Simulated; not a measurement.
# Foreign atoms in BN: formation energies and levels

Foreign atoms in BN (F4̄3m): Hf on a B site (Hf_B); Pt on a B site (Pt_B); Ag on a B site (Ag_B); Cu on a B site (Cu_B); Cd on a B site (Cd_B); Ca on a B site (Ca_B). All were run with r²SCAN. Each line is the lowest formation energy of one defect, its slope the charge, its dots the transition levels. Chemical potentials are those of the pure elements.

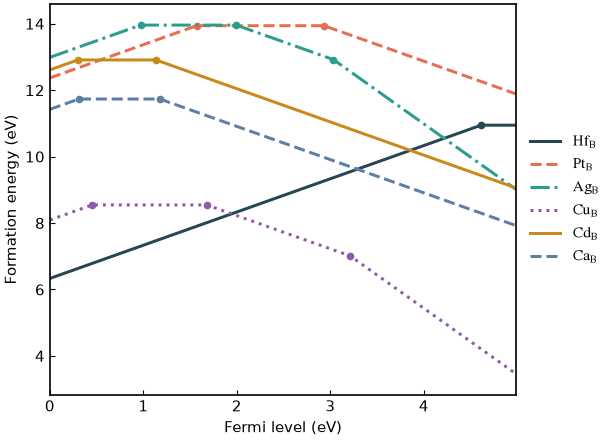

Hf_B is a donor with its level in the gap, 0.37 eV below the conduction edge. Pt_B, Ag_B, Cu_B, Cd_B and Ca_B can act either way, depending on the Fermi level.

| defect | charge states | transition levels above the valence edge (eV) |
| --- | --- | --- |
| Hf_B | +1 to 0 | +1/0 at 4.61 |
| Pt_B | +1 to −1 | +1/0 at 1.57 and 0/−1 at 2.93 |
| Ag_B | +1 to −2 | +1/0 at 0.97, 0/−1 at 1.99 and −1/−2 at 3.03 |
| Cu_B | +1 to −2 | +1/0 at 0.45, 0/−1 at 1.68 and −1/−2 at 3.21 |
| Cd_B | +1 to −1 | +1/0 at 0.30 and 0/−1 at 1.13 |
| Ca_B | +1 to −1 | +1/0 at 0.31 and 0/−1 at 1.18 |

Charged states carry finite-size corrections of up to 0.84 eV. The gap is 4.99 eV in r²SCAN, as a rule still less than the measured one. Compounds of the foreign elements can set lower chemical potentials, which raises each defect's energy by an amount of its own and leaves its levels alone; so compare slopes and levels rather than heights.

Values given without a source come from calculations.

Measured cost of this study's runs, whether or not they are used above, on shared hosts:

| run | level | formula | atoms | charge | k-mesh | cutoff | hardware | runs | wall time |
| --- | --- | --- | --- | --- | --- | --- | --- | --- | --- |
| relaxation of atoms | r2SCAN | HfB63N64; BN; AgB63N64 | 128 | -2 to +1 | 1×1×1 | 500 eV | 4 threads of Arm Neoverse V2 | 6 | 58 s to 7.4 min each |
| relaxation of atoms | r2SCAN, spin-polarised | HfB63N64; AgB63N64 | 128 | -1 to +1 | 1×1×1 | 500 eV | 4 threads of Arm Neoverse V2 | 6 | 5.9 to 11 min each |
| SCF and bands | r2SCAN | BN | 2 | 0 | 13×13×13 | 500 eV | 4 threads of Arm Neoverse V2 | 4 | 1.8 to 1.9 s each |
| SCF, from a saved state | r2SCAN | HfB63N64; AgB63N64 | 128 | -2 to +1 | 2×2×2 | 500 eV | 4 threads of Arm Neoverse V2 | 8 | 2.4 to 3.1 min each |
| SCF, from a saved state | r2SCAN, spin-polarised | HfB63N64 | 128 | 0 | 2×2×2 | 500 eV | 4 threads of Arm Neoverse V2 | 3 | 6 to 19 min each |
| SCF and fields at the nuclei, from a saved state | r2SCAN, spin-polarised | HfB63N64; AgB63N64 | 128 | -1 to +1 | 2×2×2 | 500 eV | 4 threads of Arm Neoverse V2 | 6 | 5.4 to 7 min each |
| SCF | r2SCAN | BN | 128 | 0 | 2×2×2 | 500 eV | 4 threads of Arm Neoverse V2 | 2 | 68 to 74 s each |
| place-levels (post-processing) | r2SCAN | HfB63N64; AgB63N64 | 128 | 0 | – | – | 4 threads of Arm Neoverse V2 | 2 | 0.89 to 1.2 s each |
| relaxation of atoms | r2SCAN | various | various | -2 to +1 | 1×1×1 | 500 eV | 4 threads of Arm Neoverse V1 | 9 | 79 s to 11 min each |
| relaxation of atoms | r2SCAN, spin-polarised | B63PtN64; CuB63N64; CdB63N64 | 128 | -1 to +1 | 1×1×1 | 500 eV | 4 threads of Arm Neoverse V1 | 9 | 7.2 to 14 min each |
| SCF and bands | r2SCAN | BN | 2 | 0 | 13×13×13 | 500 eV | 4 threads of Arm Neoverse V1 | 6 | 2.3 to 2.9 s each |
| SCF, from a saved state | r2SCAN | B63PtN64; CuB63N64; CdB63N64 | 128 | -2 to +1 | 2×2×2 | 500 eV | 4 threads of Arm Neoverse V1 | 10 | 2.6 to 4.2 min each |
| SCF, from a saved state | r2SCAN, spin-polarised | B63PtN64; CdB63N64 | 128 | 0 | 2×2×2 | 500 eV | 4 threads of Arm Neoverse V1 | 7 | 5.9 to 9.5 min each |
| SCF and fields at the nuclei, from a saved state | r2SCAN, spin-polarised | B63PtN64; CuB63N64; CdB63N64 | 128 | -1 to +1 | 2×2×2 | 500 eV | 4 threads of Arm Neoverse V1 | 9 | 7.3 to 9.7 min each |
| SCF | r2SCAN | BN | 128 | 0 | 2×2×2 | 500 eV | 4 threads of Arm Neoverse V1 | 3 | 86 to 95 s each |
| place-levels (post-processing) | r2SCAN | B63PtN64; CuB63N64; CdB63N64 | 128 | 0 | – | – | 4 threads of Arm Neoverse V1 | 3 | 0.88 to 1.5 s each |
| relaxation of atoms | r2SCAN | CaB63N64; BN | 128 | -1 to +1 | 1×1×1 | 500 eV | 8 threads of Arm Neoverse V2 | 3 | 35 s to 3.6 min each |
| relaxation of atoms | r2SCAN, spin-polarised | CaB63N64 | 128 | 0 to +1 | 1×1×1 | 500 eV | 8 threads of Arm Neoverse V2 | 2 | 4.6 min each |
| SCF and bands | r2SCAN | BN | 2 | 0 | 13×13×13 | 500 eV | 8 threads of Arm Neoverse V2 | 2 | 1.1 to 1.2 s each |
| SCF, from a saved state | r2SCAN | CaB63N64 | 128 | -1 to +1 | 2×2×2 | 500 eV | 8 threads of Arm Neoverse V2 | 2 | 59 to 88 s each |
| SCF, from a saved state | r2SCAN, spin-polarised | CaB63N64 | 128 | 0 | 2×2×2 | 500 eV | 8 threads of Arm Neoverse V2 | 3 | 2.7 to 3.9 min each |
| SCF and fields at the nuclei, from a saved state | r2SCAN, spin-polarised | CaB63N64 | 128 | 0 to +1 | 2×2×2 | 500 eV | 8 threads of Arm Neoverse V2 | 2 | 3.4 to 3.8 min each |
| SCF | r2SCAN | BN | 128 | 0 | 2×2×2 | 500 eV | 8 threads of Arm Neoverse V2 | 1 | 38 s |
| place-levels (post-processing) | r2SCAN | CaB63N64 | 128 | 0 | – | – | 8 threads of Arm Neoverse V2 | 1 | 0.82 s |

Each time is that of one step. Some steps read the files of earlier runs, which need not all be listed here.
